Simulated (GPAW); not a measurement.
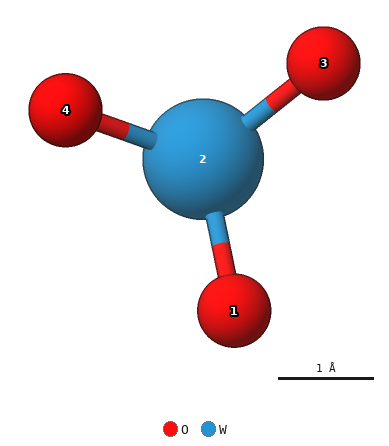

*The structure (ball-and-stick view, seen on its broad side; atoms are numbered from 1 in the order of the input). Sticks mark near contacts.*

Bond lengths as drawn: O–W 1.72 Å.

## Property calculation, with input and output: WO₃

The run: property calculation of WO₃, SMILES [O]=[W](=[O])=[O]. Method and program: PBE/dzp, RKS, scalar-relativistic datasets (GPAW 26.7.0).

The geometry comes from this level: PBE0-D4/def2-TZVP.

Input (run.py)
```python
import numpy as np
from ase import Atoms
from ase.units import Bohr, Debye
from gpaw import GPAW

# Geometry
positions_bohr = np.array(
              [[ -0.448810,   0.501155,   2.938524],
               [ -0.692396,  -0.536115,  -0.123210],
               [  2.025219,  -2.160524,  -0.819952],
               [ -0.778945,   2.081533,  -2.033912]])
molecule = Atoms(['O', 'W', 'O', 'O'], positions=positions_bohr * Bohr)
molecule.center(vacuum=4.5)

# Ground state
calculator = GPAW(mode='lcao',
                  basis='dzp',
                  h=0.18,
                  xc='PBE',
                  occupations={'name': 'fermi-dirac', 'width': 0.01},
                  maxiter=150,
                  txt='-')
molecule.calc = calculator

energy = molecule.get_potential_energy()
print(f'Energy = {energy:.5f} eV')
forces = molecule.get_forces()
print('Forces (eV/Ang)')
for symbol, f in zip(molecule.symbols, forces):
    print(f'{symbol:2} {f[0]:9.4f} {f[1]:9.4f} {f[2]:9.4f}')
dipole = molecule.get_dipole_moment() / Debye
print(f'Dipole = {np.linalg.norm(dipole):.3f} D')
homo, lumo = calculator.get_homo_lumo()
print(f'HOMO = {homo:.3f} eV')
print(f'LUMO = {lumo:.3f} eV')
print(f'Gap = {lumo - homo:.3f} eV')
```

Run on 1 thread of Arm Neoverse V1, 24 GiB of memory available, shared host.

Launched with:
```bash
OMP_NUM_THREADS=1 python run.py
```

Output
```
__  _  _
 | _ |_)|_||  |
 |__||  | ||/\| - 26.7.0

units:  Angstrom and eV
cores:  1
OpenMP: False

Versions:
  Python: 3.12.14
  ASE:    3.29.0
  Numpy:  2.5.5
  Scipy:  1.18.1
  Libxc:  7.0.0

        _gpaw.cpython-312-aarch64-linux-gnu.so

Input parameters:
  mode=LCAO(),
  basis={'default': 'dzp'},
  h=0.18,
  maxiter=150,
  occupations=Occupations(name='fermi-dirac', width=0.01),
  xc=XC(name='PBE')
        .-------------------------.
       /|                         |
      / |                         |
     /  |                         |
    /   |                         |
   /    |                         |
  /     |                         |
 *      |                         |
 |      |                         |
 |      |       O                 |
 |      |                         |
 |      |       W                 |
 |      |          O              |
 |      |                         |
 |      .-------------------------.
 |     /                         /
 |    /                         /
 |   /                         /
 |  /                         /
 | /                         /
 |/                         /
 *-------------------------*

Atoms  # Å, Bohr magnetons
|   | symbol |        x |        y |        z |    initial magnetic moments |
|---|--------|----------|----------|----------|-----------------------------|
| 0 |      O | 4.674700 | 5.908500 | 7.131300 | ( 0.0000,  0.0000,  0.0000) |
| 1 |      W | 4.545800 | 5.359600 | 5.511100 | ( 0.0000,  0.0000,  0.0000) |
| 2 |      O | 5.983900 | 4.500000 | 5.142400 | ( 0.0000,  0.0000,  0.0000) |
| 3 |      O | 4.500000 | 6.744800 | 4.500000 | ( 0.0000,  0.0000,  0.0000) |

Unit cell  # Å
| periodic |         x |         y |         z |   lengths |    angles |
|----------|-----------|-----------|-----------|-----------|-----------|
|       no | 10.483900 |  0.000000 |  0.000000 | 10.483900 | 90.000000 |
|       no |  0.000000 | 11.244800 |  0.000000 | 11.244800 | 90.000000 |
|       no |  0.000000 |  0.000000 | 11.631300 | 11.631300 | 90.000000 |

Number of symmetries: 1
Symmetry operations  # r_c * U_cc + t_c -> r_c
|   | kind |            matrix            |
|---|------|------------------------------|
| 0 |  E   |  1, 0, 0,  0, 1, 0,  0, 0, 1 |

BZ-sampling:
  Number of BZ points: 1
  Number of IBZ points: 1

  Monkhorst-Pack size: [1, 1, 1]
  Monkhorst-Pack shift: [0, 0, 0]

K-points  # in reciprocal-cell coordinates
|   |                                coordinates |     weight |
|---|--------------------------------------------|------------|
| 0 | (  0.00000000,   0.00000000,   0.00000000) | 1.00000000 |

basis functions: 68
Spin-components: 1 (collinear spins)
Bands:           24
Projectors:      21
Spin-degeneracy: 2
Datatype:        <class 'float'>

  Storage: CPU
  Wave functions: 13_056 bytes (13_056 per core)

Parallelization:
  kpt:    1
  domain: 1
  band:   1

Density:
  Valence electrons: 32.0
  Components: 1
  Grid points: [60 64 64]
  Charge: 0.0  # |e|

Potential:
  Grid points: [60 64 64]

species:
  O:
    name:    Oxygen
    Z:       8.0
    valence: 6
    core:    2
    charge:  0.0  # [|e|]
    file:    O.PBE.gz
    compensation charges:
      type: gauss
      rc: 0.21  # [Å]
      lmax: 2
    cutoffs:
      filter: 1.17  # [Å]
      core: 0.83  # [Å]
    projectors
    | kind |    occ | energy [eV] | rcut [Å] |
    |------|--------|-------------|----------|
    |   2s |  2.000 |     -23.961 |    0.688 |
    |   2p |  4.000 |      -9.029 |    0.598 |
    |    s |        |       3.251 |    0.688 |
    |    p |        |      18.182 |    0.598 |
    |    d |        |       0.000 |    0.619 |

    LCAO basis set for O:
      Name: dzp
      File: O.dzp.basis.gz
      Number of radial functions: 5
      Number of spherical harmonics: 13
        l=0, rc=4.3438 Bohr: 2s-sz confined orbital
        l=1, rc=5.3906 Bohr: 2p-sz confined orbital
        l=0, rc=2.2969 Bohr: 2s-dz split-valence wave
        l=1, rc=2.8906 Bohr: 2p-dz split-valence wave
        l=2, rc=5.3906 Bohr: d-type Gaussian polarization
      Number of RI-basis functions 0

  W:
    name:    Tungsten
    Z:       74.0
    valence: 14
    core:    60
    charge:  0.0  # [|e|]
    file:    W.PBE.gz
    compensation charges:
      type: gauss
      rc: 0.40  # [Å]
      lmax: 2
    cutoffs:
      filter: 2.36  # [Å]
      core: 3.02  # [Å]
    projectors
    | kind |    occ | energy [eV] | rcut [Å] |
    |------|--------|-------------|----------|
    |   5s |  2.000 |     -78.830 |    1.344 |
    |   6s |  2.000 |      -5.697 |    1.344 |
    |   5p |  6.000 |     -43.233 |    1.355 |
    |   6p |  0.000 |      -1.367 |    1.355 |
    |   5d |  4.000 |      -4.494 |    1.228 |
    |    d |        |      22.717 |    1.228 |

    LCAO basis set for W:
      Name: dzp
      File: W.dzp.basis.gz
      Number of radial functions: 11
      Number of spherical harmonics: 29
        l=0, rc=3.3438 Bohr: 5s-sz confined orbital
        l=0, rc=8.9844 Bohr: 6s-sz confined orbital
        l=1, rc=4.0156 Bohr: 5p-sz confined orbital
        l=1, rc=12.9219 Bohr: 6p-sz confined orbital
        l=2, rc=7.1562 Bohr: 5d-sz confined orbital
        l=0, rc=2.1562 Bohr: 5s-dz split-valence wave
        l=0, rc=5.3906 Bohr: 6s-dz split-valence wave
        l=1, rc=2.5625 Bohr: 5p-dz split-valence wave
        l=1, rc=7.9844 Bohr: 6p-dz split-valence wave
        l=2, rc=4.1719 Bohr: 5d-dz split-valence wave
        l=1, rc=8.9844 Bohr: p-type Gaussian polarization
      Number of RI-basis functions 0

Reference energy: -444894.228558  # eV

eigensolver:
  <gpaw.new.lcao.eigensolver.LCAOEigensolver object at 0xefab25ca0a40>
density mixing:
  MSR1-Mixer
  Pratt-step length: 0.05
  Maximum mixing coefficient: 0.75
  Old densities: 10
  SVD Regularization: 0.005
  Good broyden scale: 1.0
  Trust region scale: 1.0
  Backstep threshold: 4.0
  History deletion threshold: 6.0
  Fourier metric: weight=20.0, sigma=0.015

occupation numbers:
  Fermi-Dirac:
    width: 0.0100  # eV

FastPoissonSolver using
    Stencil: 6*3+1=19 point O(h^6) finite-difference Laplacian
    FFT axes: []
    FST axes: [np.int64(0), np.int64(1), np.int64(2)]

xc functional:
  name: PBE with 2 nearest neighbor stencil
interpolation: tri-quintic # 5. degree polynomial

        .-------------------------.
       /|                         |
      / |                         |
     /  |                         |
    /   |                         |
   /    |                         |
  /     |                         |
 *      |                         |
 |      |                         |
 |      |       O                 |
 |      |                         |
 |      |       W                 |
 |      |          O              |
 |      |                         |
 |      .-------------------------.
 |     /                         /
 |    /                         /
 |   /                         /
 |  /                         /
 | /                         /
 |/                         /
 *-------------------------*

Atoms  # Å, Bohr magnetons
|   | symbol |        x |        y |        z |    initial magnetic moments |
|---|--------|----------|----------|----------|-----------------------------|
| 0 |      O | 4.674700 | 5.908500 | 7.131300 | ( 0.0000,  0.0000,  0.0000) |
| 1 |      W | 4.545800 | 5.359600 | 5.511100 | ( 0.0000,  0.0000,  0.0000) |
| 2 |      O | 5.983900 | 4.500000 | 5.142400 | ( 0.0000,  0.0000,  0.0000) |
| 3 |      O | 4.500000 | 6.744800 | 4.500000 | ( 0.0000,  0.0000,  0.0000) |

Unit cell  # Å
| periodic |         x |         y |         z |   lengths |    angles |
|----------|-----------|-----------|-----------|-----------|-----------|
|       no | 10.483900 |  0.000000 |  0.000000 | 10.483900 | 90.000000 |
|       no |  0.000000 | 11.244800 |  0.000000 | 11.244800 | 90.000000 |
|       no |  0.000000 |  0.000000 | 11.631300 | 11.631300 | 90.000000 |

Number of symmetries: 1
Symmetry operations  # r_c * U_cc + t_c -> r_c
|   | kind |            matrix            |
|---|------|------------------------------|
| 0 |  E   |  1, 0, 0,  0, 1, 0,  0, 0, 1 |

BZ-sampling:
  Number of BZ points: 1
  Number of IBZ points: 1

  Monkhorst-Pack size: [1, 1, 1]
  Monkhorst-Pack shift: [0, 0, 0]

K-points  # in reciprocal-cell coordinates
|   |                                coordinates |     weight |
|---|--------------------------------------------|------------|
| 0 | (  0.00000000,   0.00000000,   0.00000000) | 1.00000000 |

basis functions: 68
Spin-components: 1 (collinear spins)
Bands:           24
Projectors:      21
Spin-degeneracy: 2
Datatype:        <class 'float'>

  Storage: CPU
  Wave functions: 13_056 bytes (13_056 per core)

Parallelization:
  kpt:    1
  domain: 1
  band:   1

Density:
  Valence electrons: 32.0
  Components: 1
  Grid points: [60 64 64]
  Charge: 0.0  # |e|

Potential:
  Grid points: [60 64 64]

species:
  O:
    name:    Oxygen
    Z:       8.0
    valence: 6
    core:    2
    charge:  0.0  # [|e|]
    file:    O.PBE.gz
    compensation charges:
      type: gauss
      rc: 0.21  # [Å]
      lmax: 2
    cutoffs:
      filter: 1.17  # [Å]
      core: 0.83  # [Å]
    projectors
    | kind |    occ | energy [eV] | rcut [Å] |
    |------|--------|-------------|----------|
    |   2s |  2.000 |     -23.961 |    0.688 |
    |   2p |  4.000 |      -9.029 |    0.598 |
    |    s |        |       3.251 |    0.688 |
    |    p |        |      18.182 |    0.598 |
    |    d |        |       0.000 |    0.619 |

    LCAO basis set for O:
      Name: dzp
      File: O.dzp.basis.gz
      Number of radial functions: 5
      Number of spherical harmonics: 13
        l=0, rc=4.3438 Bohr: 2s-sz confined orbital
        l=1, rc=5.3906 Bohr: 2p-sz confined orbital
        l=0, rc=2.2969 Bohr: 2s-dz split-valence wave
        l=1, rc=2.8906 Bohr: 2p-dz split-valence wave
        l=2, rc=5.3906 Bohr: d-type Gaussian polarization
      Number of RI-basis functions 0

  W:
    name:    Tungsten
    Z:       74.0
    valence: 14
    core:    60
    charge:  0.0  # [|e|]
    file:    W.PBE.gz
    compensation charges:
      type: gauss
      rc: 0.40  # [Å]
      lmax: 2
    cutoffs:
      filter: 2.36  # [Å]
      core: 3.02  # [Å]
    projectors
    | kind |    occ | energy [eV] | rcut [Å] |
    |------|--------|-------------|----------|
    |   5s |  2.000 |     -78.830 |    1.344 |
    |   6s |  2.000 |      -5.697 |    1.344 |
    |   5p |  6.000 |     -43.233 |    1.355 |
    |   6p |  0.000 |      -1.367 |    1.355 |
    |   5d |  4.000 |      -4.494 |    1.228 |
    |    d |        |      22.717 |    1.228 |

    LCAO basis set for W:
      Name: dzp
      File: W.dzp.basis.gz
      Number of radial functions: 11
      Number of spherical harmonics: 29
        l=0, rc=3.3438 Bohr: 5s-sz confined orbital
        l=0, rc=8.9844 Bohr: 6s-sz confined orbital
        l=1, rc=4.0156 Bohr: 5p-sz confined orbital
        l=1, rc=12.9219 Bohr: 6p-sz confined orbital
        l=2, rc=7.1562 Bohr: 5d-sz confined orbital
        l=0, rc=2.1562 Bohr: 5s-dz split-valence wave
        l=0, rc=5.3906 Bohr: 6s-dz split-valence wave
        l=1, rc=2.5625 Bohr: 5p-dz split-valence wave
        l=1, rc=7.9844 Bohr: 6p-dz split-valence wave
        l=2, rc=4.1719 Bohr: 5d-dz split-valence wave
        l=1, rc=8.9844 Bohr: p-type Gaussian polarization
      Number of RI-basis functions 0

Reference energy: -444894.228558  # eV

eigensolver:
  <gpaw.new.lcao.eigensolver.LCAOEigensolver object at 0xefab23917ec0>
density mixing:
  MSR1-Mixer
  Pratt-step length: 0.05
  Maximum mixing coefficient: 0.75
  Old densities: 10
  SVD Regularization: 0.005
  Good broyden scale: 1.0
  Trust region scale: 1.0
  Backstep threshold: 4.0
  History deletion threshold: 6.0
  Fourier metric: weight=20.0, sigma=0.015

occupation numbers:
  Fermi-Dirac:
    width: 0.0100  # eV

FastPoissonSolver using
    Stencil: 6*3+1=19 point O(h^6) finite-difference Laplacian
    FFT axes: []
    FST axes: [np.int64(0), np.int64(1), np.int64(2)]

xc functional:
  name: PBE with 2 nearest neighbor stencil
interpolation: tri-quintic # 5. degree polynomial

Initialization done in: 3.956 s

convergence criteria:
- Maximum [total energy] change in last 3 cyles: 0.0005 eV / valence electron
- Maximum integral of absolute [dens]ity change: 0.0001 electrons / valence electron
- Maximum integral of absolute [eigenst]ate change: 4e-08 eV^2 / valence electron
maximum number of iterations: 150

SCF iterations
|iter     |     time |      energy | eigst |  dens |
|---------|----------|-------------|-------|-------|
|iter:   1| 00:00:04 |  -34.558342 |      c|       |
|iter:   2| 00:00:04 |  -32.380284 |      c| -0.78 |
|iter:   3| 00:00:05 |  -28.913959 |      c| -0.85 |
|iter:   4| 00:00:05 |  -28.675966 |      c| -1.31 |
|iter:   5| 00:00:06 |  -28.626011 |      c| -1.51 |
|iter:   6| 00:00:07 |  -28.599619 |      c| -1.93 |
|iter:   7| 00:00:07 |  -28.599715 |      c| -2.73 |
|iter:   8| 00:00:08 |  -28.599272c|      c| -2.88 |
|iter:   9| 00:00:08 |  -28.599240c|      c| -3.37 |
|iter:  10| 00:00:09 |  -28.599240c|      c| -3.98 |
|iter:  11| 00:00:10 |  -28.599240c|      c| -4.47c|

Converged in 11 steps
SCF loop duration: 6.098 s (0.554 s/step)
Energy contributions relative to reference atoms: (reference = -444894.228558)

Energy contributions:
  Kinetic:          43.984512
  Coulomb:         -46.981247
  Zero:              0.730862
  External:          0.000000
  Xc:              -26.333366
  Entropy:          -0.000000
  Spinorbit:         0.000000
  ----------------------------
  Free energy:     -28.599240
  Extrapolated:    -28.599240

dipole moment: (-0.882442, -0.620036, -0.138204)  # |e|*Ang

Fermi level: -6.488
Eigenvalues  # (at kpt = [0.000, 0.000, 0.000])
| band index |      eig [eV] | occ [0-2] |
|------------|---------------|-----------|
|          0 |       -80.287 |     2.000 |
|        ... |               |           |
|          8 |       -10.177 |     2.000 |
|          9 |        -9.719 |     2.000 |
|         10 |        -9.718 |     2.000 |
|         11 |        -9.665 |     2.000 |
|         12 |        -8.362 |     2.000 |
|         13 |        -7.346 |     2.000 |
|         14 |        -7.345 |     2.000 |
|         15 |        -6.900 |     2.000 |
|         16 |        -5.344 |     0.000 |
|         17 |        -2.499 |     0.000 |
|         18 |        -2.497 |     0.000 |
|         19 |        -0.170 |     0.000 |
|         20 |         0.196 |     0.000 |
|         21 |         0.200 |     0.000 |
|         22 |         1.573 |     0.000 |
|         23 |         1.583 |     0.000 |

Gap: 1.555 eV
Transition (v -> c):
  (s=0, k=0, n=15, [0.00, 0.00, 0.00]) -> (s=0, k=0, n=16, [0.00, 0.00, 0.00])
No difference between direct/indirect transitions
vacuum-level: 0.000  # V
Energy = -28.59924 eV

Forces  # eV/Ang
|        x |        y |        z |
|----------|----------|----------|
|  0.31950 |  0.60902 |  1.32806 |  # O    0
| -1.97088 | -1.36777 | -0.29037 |  # W    1
|  1.43044 | -0.52707 | -0.28375 |  # O    2
|  0.18009 |  1.29264 | -0.75413 |  # O    3

Force computation time: 0.242  # s
Forces (eV/Ang)
O     0.3195    0.6090    1.3281
W    -1.9709   -1.3678   -0.2904
O     1.4304   -0.5271   -0.2837
O     0.1801    1.2926   -0.7541
Dipole = 5.223 D
HOMO = -6.900 eV
LUMO = -5.344 eV
Gap = 1.555 eV
```

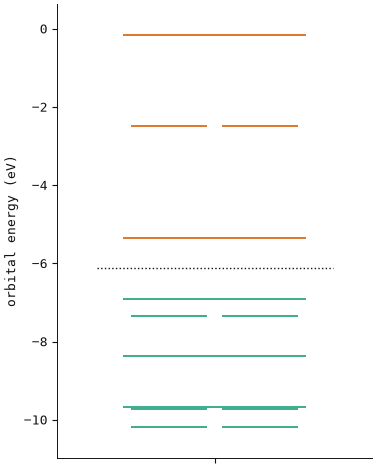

*Orbital energies near the frontier; the dotted line parts filled from empty levels, and levels within 0.02 eV of each other stand side by side.*

Highest filled −6.90 eV, lowest empty −5.34 eV, 1.56 eV apart.

Key numbers

| quantity | value |
| --- | --- |
| outcome | converged |
| energy relative to the program's reference atoms | −28.5992 eV |
| basis functions | 68 |
| largest force | 2.416 eV/Å |
| HOMO | −6.90 eV |
| LUMO | −5.34 eV |
| dipole moment | 5.22 D |
| wall time | 11 s |
| peak memory | 0.6 GiB |
